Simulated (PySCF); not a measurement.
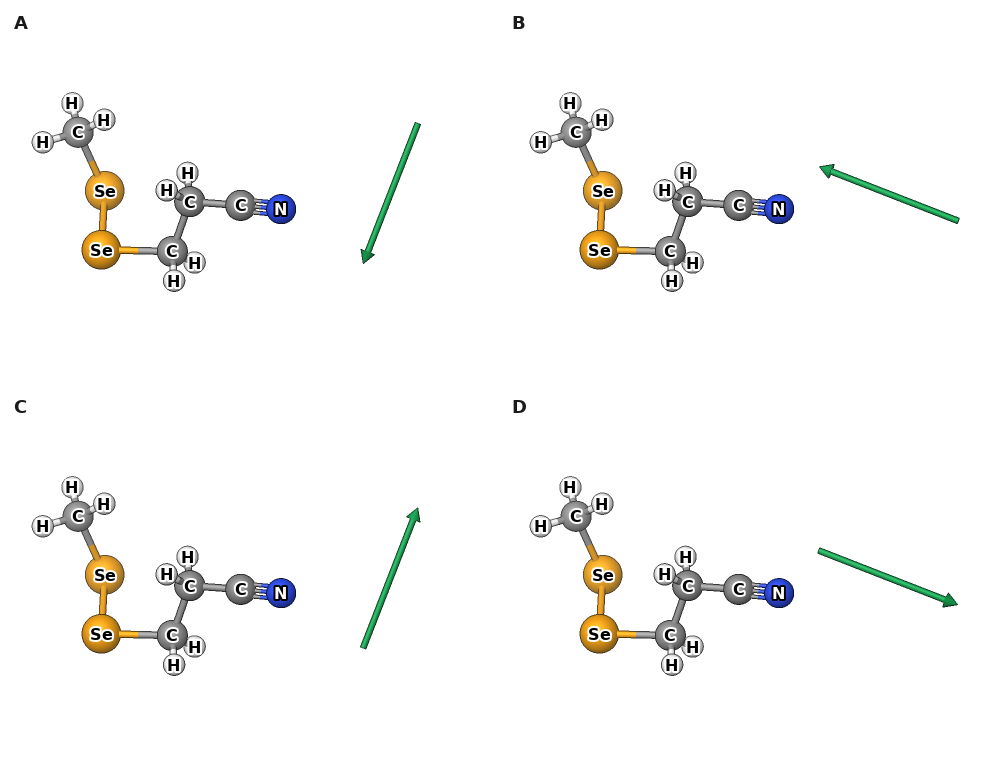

The same molecule four times, each with an arrow. The computed structure is the end point of a GFN2-xTB optimisation. No frequency run is at hand to confirm it as a minimum. Level of theory: CAM-B3LYP/def2-SVPD, gas phase (PySCF 2.14.0).

### Which arrow points along the dipole moment, from the negative to the positive end?

B. The dipole moment is 3.64 D.

The geometry is semi-empirical. Around Se such bond lengths and angles can be off by a tenth of an ångström or more and by several degrees, and values that hang on the shape move with them.

Timing: the TDDFT CAM-B3LYP/def2-SVPD run behind this (14 atoms in its input) needed 86 s on one thread (processor not recorded).
